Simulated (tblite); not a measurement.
# Geometry relaxation of C$_{4}$H$_{7}$FO$_{2}$Si (part 1 of 2)

- system: C$_{4}$H$_{7}$FO$_{2}$Si
- method: GFN2-xTB geometry optimisation, gas phase (tblite 0.8.0)

It belongs to a series of runs on one base structure; here: constitutional isomer.

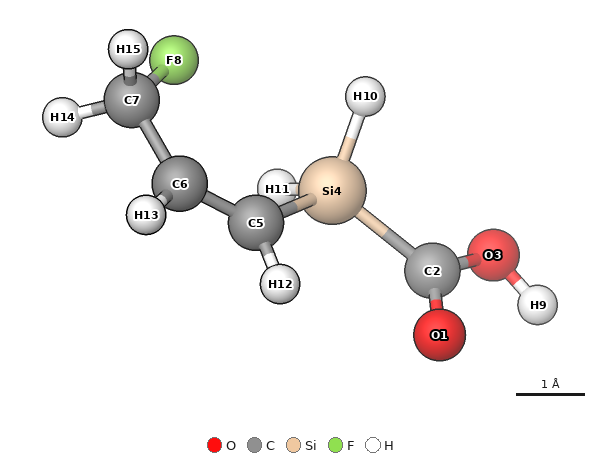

Fig. 1: The starting structure (ball-and-stick view, seen at a tilt; atoms are numbered from 1 in the order of the input). Bond lengths as drawn: C–C 1.34 to 1.50 Å, C–F 1.36 Å, C–H 1.08 to 1.10 Å, C–O 1.21 to 1.35 Å, C–Si 1.84 to 1.90 Å, H–O 0.99 Å and H–Si 1.49 to 1.50 Å.

Input file:
```
{"job": {"kind": "relax", "xc": "GFN2-xTB", "basis": "xTB"}, "charge": 0, "multiplicity": 1}
O     -2.887300     0.421900    -1.142000
C     -2.598900     0.458600     0.034400
O     -3.533100     0.680700     0.988200
Si    -0.789300     0.182300     0.547200
C      0.336300    -0.122500    -0.875900
C      1.656400    -0.354000    -0.913200
C      2.645800    -0.443700     0.214500
F      2.078000    -0.258200     1.439900
H     -4.369400     0.791000     0.478300
H     -0.286600     1.362400     1.303500
H     -0.698000    -1.006300     1.460800
H     -0.210500    -0.094000    -1.822100
H      2.109700    -0.498600    -1.880800
H      3.122900    -1.433500     0.216900
H      3.419600     0.321700     0.101100
```

The first line tells a small driver script what to run in tblite; the rest is the geometry in Å.

Launch command:
```bash
OMP_NUM_THREADS=1 python <driver script> task.json out
```

Log:
```
step      E/eV     max force
  0    -725.91334    2.368
  1    -726.01165    1.137
  2    -726.05320    0.577
  3    -726.07241    0.496
  4    -726.09277    0.346
  5    -726.10763    0.400
  6    -726.11901    0.337
  7    -726.12765    0.319
  8    -726.13551    0.336
  9    -726.14570    0.373
 10    -726.15810    0.283
 11    -726.16336    0.218
 12    -726.16661    0.127
 13    -726.16854    0.134
 14    -726.17041    0.116
 15    -726.17179    0.107
 16    -726.17266    0.084
 17    -726.17311    0.070
 18    -726.17337    0.056
 19    -726.17359    0.046
 20    -726.17388    0.048
 21    -726.17426    0.057
 22    -726.17463    0.051
 23    -726.17489    0.045
 24    -726.17508    0.039
 25    -726.17526    0.039
 26    -726.17548    0.037
 27    -726.17566    0.031
 28    -726.17579    0.034
 29    -726.17589    0.036
 30    -726.17596    0.026
 31    -726.17601    0.017
 32    -726.17603    0.012
 33    -726.17605    0.013
 34    -726.17608    0.013
 35    -726.17610    0.011
 36    -726.17611    0.008
```

Trajectory as extended XYZ (Å, eV, eV/Å), 32 of the 37 frames kept, from step=0 to step=36:
```
15
Properties=species:S:1:pos:R:3:forces:R:3 step=0 energy=-725.91334
O    -2.8873    0.4219   -1.1420   -0.3950   0.0910   0.1330
C    -2.5989    0.4586    0.0344    0.0160  -0.0360  -0.0360
O    -3.5331    0.6807    0.9882    0.1720  -0.0890  -1.2540
Si   -0.7893    0.1823    0.5472    0.6030  -0.1120   2.2870
C     0.3363   -0.1225   -0.8759    0.6500  -0.1490  -0.8720
C     1.6564   -0.3540   -0.9132   -0.8170   0.1590  -0.0390
C     2.6458   -0.4437    0.2145   -0.3860  -0.0410  -0.4030
F     2.0780   -0.2582    1.4399   -0.1090   0.0020   0.1970
H    -4.3694    0.7910    0.4783    0.1450   0.0040   0.6000
H    -0.2866    1.3624    1.3035   -0.3350  -0.1850  -0.2000
H    -0.6980   -1.0063    1.4608   -0.2740   0.4030  -0.3170
H    -0.2105   -0.0940   -1.8221    0.4360  -0.0810  -0.0070
H     2.1097   -0.4986   -1.8808    0.2830  -0.0680  -0.0930
H     3.1229   -1.4335    0.2169   -0.0450   0.0170   0.0330
H     3.4196    0.3217    0.1011    0.0570   0.0850  -0.0290
15
Properties=species:S:1:pos:R:3:forces:R:3 step=1 energy=-726.01165
O    -2.8930    0.4232   -1.1401   -0.2140   0.0470  -0.0490
C    -2.5987    0.4581    0.0339    0.3260  -0.1030  -0.2450
O    -3.5306    0.6794    0.9702    0.3140  -0.0580  -0.3560
Si   -0.7807    0.1807    0.5798    0.5500  -0.1410   0.9850
C     0.3456   -0.1246   -0.8883   -0.7650   0.1590   0.0820
C     1.6448   -0.3517   -0.9138    0.5000  -0.0980  -0.3240
C     2.6402   -0.4442    0.2087   -0.2820   0.0510  -0.1900
F     2.0765   -0.2582    1.4427   -0.0710  -0.0150   0.0570
H    -4.3673    0.7911    0.4868   -0.2270   0.0480   0.2510
H    -0.2914    1.3597    1.3006   -0.1990   0.0720   0.0050
H    -0.7019   -1.0006    1.4563   -0.2250   0.0960  -0.0450
H    -0.2043   -0.0952   -1.8222    0.2730  -0.0620  -0.1890
H     2.1137   -0.4995   -1.8821    0.2000  -0.0400   0.0660
H     3.1223   -1.4333    0.2174   -0.1000   0.0550  -0.0010
H     3.4204    0.3229    0.1007   -0.0800  -0.0120  -0.0440
15
Properties=species:S:1:pos:R:3:forces:R:3 step=2 energy=-726.05320
O    -2.8995    0.4247   -1.1403   -0.0060  -0.0030  -0.2270
C    -2.5923    0.4559    0.0289    0.4340  -0.1220  -0.2960
O    -3.5235    0.6778    0.9557    0.2290  -0.0120   0.1950
Si   -0.7664    0.1773    0.6129    0.1810  -0.0210  -0.0550
C     0.3347   -0.1224   -0.8921    0.2640  -0.0030   0.4610
C     1.6495   -0.3526   -0.9203   -0.5500   0.0920  -0.1470
C     2.6324   -0.4435    0.2026   -0.0160   0.0560   0.0520
F     2.0744   -0.2585    1.4450   -0.0710  -0.0200  -0.0980
H    -4.3709    0.7921    0.4953   -0.2140   0.0410   0.1130
H    -0.2973    1.3600    1.2995   -0.0540   0.3470   0.2130
H    -0.7080   -0.9962    1.4535   -0.1680  -0.2960   0.2790
H    -0.1963   -0.0969   -1.8259    0.0360  -0.0290  -0.3420
H     2.1193   -0.5007   -1.8814    0.2270  -0.0520  -0.0910
H     3.1201   -1.4321    0.2175   -0.1320   0.0900  -0.0170
H     3.4192    0.3232    0.0997   -0.1580  -0.0680  -0.0400
15
Properties=species:S:1:pos:R:3:forces:R:3 step=3 energy=-726.07241
O    -2.9018    0.4252   -1.1436    0.1070  -0.0220  -0.1740
C    -2.5839    0.4534    0.0230    0.1940  -0.0700  -0.2440
O    -3.5178    0.6770    0.9536    0.1580  -0.0130   0.0870
Si   -0.7590    0.1759    0.6232    0.0610   0.0260  -0.2150
C     0.3354   -0.1218   -0.8868   -0.1570   0.0430   0.1280
C     1.6426   -0.3515   -0.9245    0.0080   0.0040  -0.0410
C     2.6296   -0.4425    0.2013   -0.0680   0.0340   0.0010
F     2.0727   -0.2588    1.4443   -0.0870  -0.0090  -0.1000
H    -4.3751    0.7930    0.4999    0.0350   0.0050   0.1770
H    -0.3001    1.3651    1.3022   -0.0360   0.3570   0.2340
H    -0.7124   -0.9991    1.4566   -0.1520  -0.3430   0.3250
H    -0.1932   -0.0978   -1.8321    0.0910  -0.0180  -0.0650
H     2.1245   -0.5019   -1.8825    0.1290  -0.0300  -0.0350
H     3.1174   -1.4304    0.2174   -0.1340   0.0750  -0.0310
H     3.4166    0.3223    0.0988   -0.1470  -0.0380  -0.0490
15
Properties=species:S:1:pos:R:3:forces:R:3 step=5 energy=-726.10763
O    -2.8990    0.4245   -1.1602    0.2640  -0.0530  -0.0370
C    -2.5632    0.4462    0.0015   -0.2010   0.0410  -0.0810
O    -3.4963    0.6740    0.9466    0.1550  -0.0400  -0.0690
Si   -0.7420    0.1744    0.6406   -0.1370   0.0220  -0.0420
C     0.3284   -0.1191   -0.8805    0.0030  -0.0200  -0.2840
C     1.6344   -0.3498   -0.9336    0.2410  -0.0330   0.0600
C     2.6175   -0.4393    0.1963   -0.0750  -0.0120  -0.0280
F     2.0629   -0.2596    1.4386   -0.1480   0.0310  -0.0370
H    -4.3749    0.7942    0.5222    0.3560  -0.0440   0.1770
H    -0.3094    1.3926    1.3194   -0.0990   0.0510   0.0910
H    -0.7307   -1.0204    1.4789   -0.1080  -0.0120   0.1100
H    -0.1804   -0.1007   -1.8428   -0.0150   0.0170   0.1670
H     2.1399   -0.5054   -1.8850   -0.0870   0.0190   0.0740
H     3.1046   -1.4239    0.2149   -0.0850  -0.0320  -0.0500
H     3.4038    0.3202    0.0938   -0.0650   0.0650  -0.0510
15
Properties=species:S:1:pos:R:3:forces:R:3 step=6 energy=-726.11901
O    -2.8915    0.4229   -1.1687    0.1650  -0.0520  -0.2090
C    -2.5581    0.4439   -0.0098   -0.0260   0.0370   0.1740
O    -3.4829    0.6717    0.9433    0.1490  -0.0420  -0.0470
Si   -0.7380    0.1742    0.6463   -0.1390   0.0060   0.0130
C     0.3276   -0.1186   -0.8827    0.0810  -0.0280  -0.1770
C     1.6342   -0.3495   -0.9365    0.1440  -0.0220   0.0520
C     2.6111   -0.4381    0.1941   -0.0190  -0.0150   0.0060
F     2.0552   -0.2592    1.4350   -0.1580   0.0420  -0.0140
H    -4.3673    0.7938    0.5355    0.3110  -0.0390   0.1240
H    -0.3158    1.4059    1.3291   -0.1340  -0.1180   0.0040
H    -0.7411   -1.0299    1.4912   -0.0840   0.1640  -0.0130
H    -0.1759   -0.1015   -1.8446   -0.0920   0.0280   0.1150
H     2.1446   -0.5065   -1.8844   -0.1060   0.0230   0.0470
H     3.0969   -1.4218    0.2127   -0.0550  -0.0700  -0.0410
H     3.3966    0.3207    0.0904   -0.0350   0.0840  -0.0330
15
Properties=species:S:1:pos:R:3:forces:R:3 step=7 energy=-726.12765
O    -2.8823    0.4205   -1.1811    0.2070  -0.0280   0.2410
C    -2.5530    0.4425   -0.0153    0.0030   0.0040  -0.2410
O    -3.4688    0.6691    0.9408    0.1750  -0.0410   0.0220
Si   -0.7375    0.1742    0.6496   -0.0460  -0.0180   0.0200
C     0.3287   -0.1187   -0.8863    0.0990  -0.0190   0.0170
C     1.6360   -0.3495   -0.9381   -0.0230   0.0000   0.0200
C     2.6057   -0.4374    0.1928    0.0380  -0.0100   0.0460
F     2.0457   -0.2581    1.4315   -0.1440   0.0430  -0.0060
H    -4.3555    0.7928    0.5485    0.1700  -0.0210   0.0380
H    -0.3236    1.4148    1.3375   -0.1550  -0.2340  -0.0590
H    -0.7514   -1.0350    1.5016   -0.0650   0.2800  -0.0990
H    -0.1743   -0.1016   -1.8446   -0.1410   0.0310   0.0310
H     2.1467   -0.5070   -1.8833   -0.0760   0.0150  -0.0140
H     3.0895   -1.4214    0.2100   -0.0260  -0.0800  -0.0160
H     3.3898    0.3226    0.0871   -0.0150   0.0780  -0.0020
15
Properties=species:S:1:pos:R:3:forces:R:3 step=8 energy=-726.13551
O    -2.8710    0.4181   -1.1861    0.0110  -0.0130  -0.0800
C    -2.5497    0.4417   -0.0235    0.2960  -0.0310   0.0920
O    -3.4551    0.6664    0.9399    0.1570  -0.0330   0.0490
Si   -0.7387    0.1740    0.6506    0.0320  -0.0270  -0.0110
C     0.3309   -0.1191   -0.8889    0.0310   0.0010   0.1600
C     1.6379   -0.3497   -0.9385   -0.1250   0.0120  -0.0170
C     2.6026   -0.4370    0.1929    0.0550  -0.0010   0.0610
F     2.0358   -0.2564    1.4286   -0.1060   0.0340  -0.0120
H    -4.3430    0.7915    0.5589    0.0380  -0.0020  -0.0030
H    -0.3321    1.4173    1.3429   -0.1530  -0.2680  -0.0820
H    -0.7602   -1.0339    1.5079   -0.0530   0.3070  -0.1270
H    -0.1761   -0.1010   -1.8434   -0.1410   0.0280  -0.0140
H     2.1464   -0.5070   -1.8826   -0.0310   0.0050  -0.0680
H     3.0834   -1.4226    0.2076   -0.0050  -0.0610   0.0170
H     3.3843    0.3255    0.0845   -0.0040   0.0510   0.0330
15
Properties=species:S:1:pos:R:3:forces:R:3 step=9 energy=-726.14570
O    -2.8582    0.4151   -1.1934   -0.0660   0.0090  -0.0320
C    -2.5412    0.4405   -0.0295    0.3660  -0.0610   0.0390
O    -3.4374    0.6628    0.9396    0.1250  -0.0200   0.0620
Si   -0.7402    0.1735    0.6508    0.1390  -0.0320  -0.0760
C     0.3330   -0.1194   -0.8900   -0.0620   0.0200   0.2260
C     1.6392   -0.3499   -0.9388   -0.1800   0.0170  -0.0540
C     2.6003   -0.4368    0.1941    0.0320   0.0090   0.0400
F     2.0230   -0.2539    1.4253   -0.0470   0.0170  -0.0260
H    -4.3276    0.7900    0.5700   -0.0520   0.0090  -0.0370
H    -0.3443    1.4143    1.3470   -0.1240  -0.2240  -0.0650
H    -0.7706   -1.0264    1.5120   -0.0410   0.2470  -0.0990
H    -0.1808   -0.0997   -1.8412   -0.1070   0.0220  -0.0160
H     2.1449   -0.5068   -1.8830    0.0060  -0.0030  -0.1000
H     3.0768   -1.4253    0.2054    0.0110  -0.0130   0.0610
H     3.3785    0.3299    0.0824    0.0000   0.0050   0.0770
15
Properties=species:S:1:pos:R:3:forces:R:3 step=10 energy=-726.15810
O    -2.8405    0.4110   -1.2025   -0.1290   0.0280  -0.0170
C    -2.5224    0.4376   -0.0393    0.2740  -0.0650   0.0270
O    -3.4091    0.6571    0.9392    0.0580  -0.0020   0.0250
Si   -0.7385    0.1720    0.6504    0.2210  -0.0240  -0.1630
C     0.3335   -0.1194   -0.8886   -0.1340   0.0250   0.1600
C     1.6384   -0.3500   -0.9404   -0.1450   0.0090  -0.0860
C     2.5967   -0.4363    0.1960   -0.0390   0.0170  -0.0260
F     2.0035   -0.2498    1.4199    0.0350  -0.0090  -0.0410
H    -4.3054    0.7878    0.5860   -0.0520   0.0050  -0.0540
H    -0.3649    1.4054    1.3518   -0.0520  -0.0820   0.0020
H    -0.7867   -1.0104    1.5161   -0.0220   0.0810  -0.0030
H    -0.1893   -0.0973   -1.8373   -0.0510   0.0140   0.0270
H     2.1427   -0.5065   -1.8855    0.0120  -0.0030  -0.0920
H     3.0675   -1.4292    0.2037    0.0240   0.0650   0.1140
H     3.3701    0.3363    0.0812    0.0000  -0.0600   0.1260
15
Properties=species:S:1:pos:R:3:forces:R:3 step=12 energy=-726.16661
O    -2.8317    0.4091   -1.2084   -0.0590   0.0190   0.0320
C    -2.5004    0.4328   -0.0483   -0.0380  -0.0110  -0.0120
O    -3.3840    0.6524    0.9373    0.0250   0.0010  -0.0100
Si   -0.7273    0.1699    0.6465    0.0630  -0.0040  -0.0360
C     0.3294   -0.1189   -0.8851   -0.0070  -0.0120  -0.0980
C     1.6329   -0.3499   -0.9457    0.0220  -0.0110  -0.0540
C     2.5903   -0.4353    0.1946   -0.0660   0.0060  -0.0570
F     1.9898   -0.2472    1.4141    0.0290  -0.0100  -0.0150
H    -4.2880    0.7859    0.5975    0.0780  -0.0180  -0.0540
H    -0.3828    1.3975    1.3569    0.0210   0.0400   0.0540
H    -0.8009   -0.9967    1.5208    0.0070  -0.0360   0.0560
H    -0.1971   -0.0950   -1.8324   -0.0550   0.0130   0.0350
H     2.1413   -0.5063   -1.8907   -0.0450   0.0090  -0.0420
H     3.0608   -1.4285    0.2077    0.0200   0.0770   0.0990
H     3.3633    0.3382    0.0859    0.0040  -0.0610   0.1030
15
Properties=species:S:1:pos:R:3:forces:R:3 step=13 energy=-726.16854
O    -2.8324    0.4094   -1.2088   -0.0290   0.0100   0.0250
C    -2.4961    0.4314   -0.0501   -0.0860   0.0050  -0.0110
O    -3.3788    0.6516    0.9368    0.0220  -0.0010  -0.0010
Si   -0.7227    0.1692    0.6446   -0.0190   0.0020   0.0420
C     0.3282   -0.1190   -0.8859    0.0410  -0.0200  -0.1260
C     1.6314   -0.3501   -0.9484    0.0570  -0.0130  -0.0360
C     2.5875   -0.4348    0.1928   -0.0350   0.0010  -0.0260
F     1.9883   -0.2471    1.4126   -0.0080  -0.0020   0.0010
H    -4.2836    0.7852    0.5979    0.0990  -0.0210  -0.0510
H    -0.3856    1.3967    1.3591    0.0310   0.0400   0.0470
H    -0.8033   -0.9948    1.5229    0.0180  -0.0320   0.0440
H    -0.2000   -0.0943   -1.8309   -0.0700   0.0120  -0.0030
H     2.1401   -0.5061   -1.8931   -0.0450   0.0080  -0.0430
H     3.0603   -1.4262    0.2113    0.0160   0.0470   0.0700
H     3.3622    0.3368    0.0898    0.0080  -0.0350   0.0690
15
Properties=species:S:1:pos:R:3:forces:R:3 step=14 energy=-726.17041
O    -2.8340    0.4100   -1.2088   -0.0100   0.0020   0.0090
C    -2.4931    0.4300   -0.0514   -0.0760   0.0140  -0.0060
O    -3.3736    0.6509    0.9368    0.0180  -0.0030   0.0140
Si   -0.7187    0.1687    0.6430   -0.0710   0.0060   0.0910
C     0.3278   -0.1195   -0.8886    0.0530  -0.0170  -0.0910
C     1.6308   -0.3504   -0.9517    0.0560  -0.0080  -0.0200
C     2.5844   -0.4344    0.1909    0.0090  -0.0030   0.0190
F     1.9868   -0.2470    1.4112   -0.0530   0.0080   0.0140
H    -4.2778    0.7842    0.5967    0.0850  -0.0170  -0.0440
H    -0.3875    1.3964    1.3619    0.0350   0.0250   0.0300
H    -0.8049   -0.9934    1.5255    0.0270  -0.0190   0.0250
H    -0.2045   -0.0933   -1.8297   -0.0730   0.0080  -0.0480
H     2.1381   -0.5058   -1.8965   -0.0240   0.0020  -0.0550
H     3.0603   -1.4231    0.2164    0.0120   0.0020   0.0340
H     3.3615    0.3346    0.0951    0.0140   0.0000   0.0280
15
Properties=species:S:1:pos:R:3:forces:R:3 step=15 energy=-726.17179
O    -2.8354    0.4104   -1.2089   -0.0070  -0.0020  -0.0030
C    -2.4917    0.4292   -0.0524   -0.0270   0.0130   0.0000
O    -3.3690    0.6503    0.9374    0.0100  -0.0040   0.0220
Si   -0.7167    0.1683    0.6427   -0.0670   0.0060   0.0830
C     0.3282   -0.1201   -0.8919    0.0270  -0.0060  -0.0270
C     1.6313   -0.3509   -0.9548    0.0250  -0.0010  -0.0110
C     2.5822   -0.4341    0.1899    0.0350  -0.0040   0.0470
F     1.9845   -0.2467    1.4103   -0.0820   0.0130   0.0130
H    -4.2716    0.7830    0.5948    0.0440  -0.0080  -0.0340
H    -0.3885    1.3964    1.3647    0.0330   0.0080   0.0140
H    -0.8057   -0.9924    1.5281    0.0320  -0.0080   0.0100
H    -0.2097   -0.0923   -1.8295   -0.0510   0.0020  -0.0620
H     2.1360   -0.5054   -1.9004    0.0030  -0.0030  -0.0580
H     3.0605   -1.4207    0.2211    0.0080  -0.0330   0.0080
H     3.3612    0.3329    0.0999    0.0160   0.0270  -0.0020
15
Properties=species:S:1:pos:R:3:forces:R:3 step=16 energy=-726.17266
O    -2.8363    0.4106   -1.2091   -0.0100  -0.0020  -0.0030
C    -2.4909    0.4288   -0.0531    0.0190   0.0070   0.0050
O    -3.3655    0.6497    0.9382    0.0020  -0.0040   0.0170
Si   -0.7166    0.1682    0.6435   -0.0270   0.0040   0.0400
C     0.3286   -0.1205   -0.8945   -0.0060   0.0040   0.0200
C     1.6321   -0.3512   -0.9571   -0.0070   0.0050  -0.0080
C     2.5813   -0.4340    0.1901    0.0310  -0.0020   0.0420
F     1.9813   -0.2463    1.4097   -0.0830   0.0130  -0.0010
H    -4.2664    0.7821    0.5931    0.0030   0.0000  -0.0230
H    -0.3887    1.3965    1.3669    0.0300  -0.0040   0.0030
H    -0.8058   -0.9919    1.5301    0.0320  -0.0050   0.0040
H    -0.2141   -0.0915   -1.8304   -0.0150  -0.0030  -0.0430
H     2.1346   -0.5053   -1.9041    0.0180  -0.0050  -0.0420
H     3.0608   -1.4197    0.2244    0.0020  -0.0430  -0.0020
H     3.3612    0.3324    0.1031    0.0120   0.0360  -0.0120
15
Properties=species:S:1:pos:R:3:forces:R:3 step=17 energy=-726.17311
O    -2.8368    0.4107   -1.2092   -0.0090  -0.0010   0.0040
C    -2.4904    0.4288   -0.0535    0.0330   0.0030   0.0070
O    -3.3636    0.6494    0.9388   -0.0040  -0.0030   0.0050
Si   -0.7170    0.1683    0.6447    0.0100   0.0000   0.0020
C     0.3286   -0.1207   -0.8957   -0.0180   0.0080   0.0310
C     1.6326   -0.3513   -0.9584   -0.0180   0.0060  -0.0060
C     2.5814   -0.4339    0.1909    0.0100   0.0000   0.0180
F     1.9780   -0.2458    1.4094   -0.0670   0.0100  -0.0180
H    -4.2636    0.7816    0.5919   -0.0150   0.0030  -0.0140
H    -0.3883    1.3966    1.3682    0.0260  -0.0080  -0.0010
H    -0.8053   -0.9918    1.5313    0.0290  -0.0050   0.0040
H    -0.2165   -0.0912   -1.8315    0.0130  -0.0060  -0.0120
H     2.1342   -0.5053   -1.9067    0.0160  -0.0030  -0.0140
H     3.0608   -1.4200    0.2259   -0.0050  -0.0300   0.0000
H     3.3614    0.3328    0.1045    0.0010   0.0270  -0.0070
15
Properties=species:S:1:pos:R:3:forces:R:3 step=19 energy=-726.17359
O    -2.8377    0.4107   -1.2087    0.0090  -0.0010   0.0130
C    -2.4890    0.4290   -0.0535    0.0040   0.0010   0.0090
O    -3.3627    0.6489    0.9393   -0.0080   0.0010  -0.0080
Si   -0.7168    0.1683    0.6463    0.0310  -0.0040  -0.0200
C     0.3280   -0.1205   -0.8957    0.0010   0.0010   0.0020
C     1.6325   -0.3511   -0.9596    0.0000   0.0000   0.0010
C     2.5815   -0.4339    0.1921   -0.0240   0.0020  -0.0240
F     1.9718   -0.2449    1.4080   -0.0290   0.0020  -0.0360
H    -4.2620    0.7813    0.5902   -0.0090   0.0020  -0.0030
H    -0.3861    1.3964    1.3692    0.0220  -0.0090  -0.0010
H    -0.8030   -0.9923    1.5325    0.0240  -0.0020   0.0010
H    -0.2174   -0.0914   -1.8328    0.0280  -0.0050   0.0240
H     2.1346   -0.5054   -1.9090   -0.0040   0.0040   0.0250
H     3.0605   -1.4216    0.2273   -0.0210   0.0120   0.0080
H     3.3614    0.3345    0.1053   -0.0230  -0.0030   0.0090
```

The GFN2-xTB geometry optimisation behind this (15 atoms in its input) took 0.38 s on one thread of Arm Neoverse N1, with a peak memory of 0.18 GiB. The host was shared, so the time is rough.
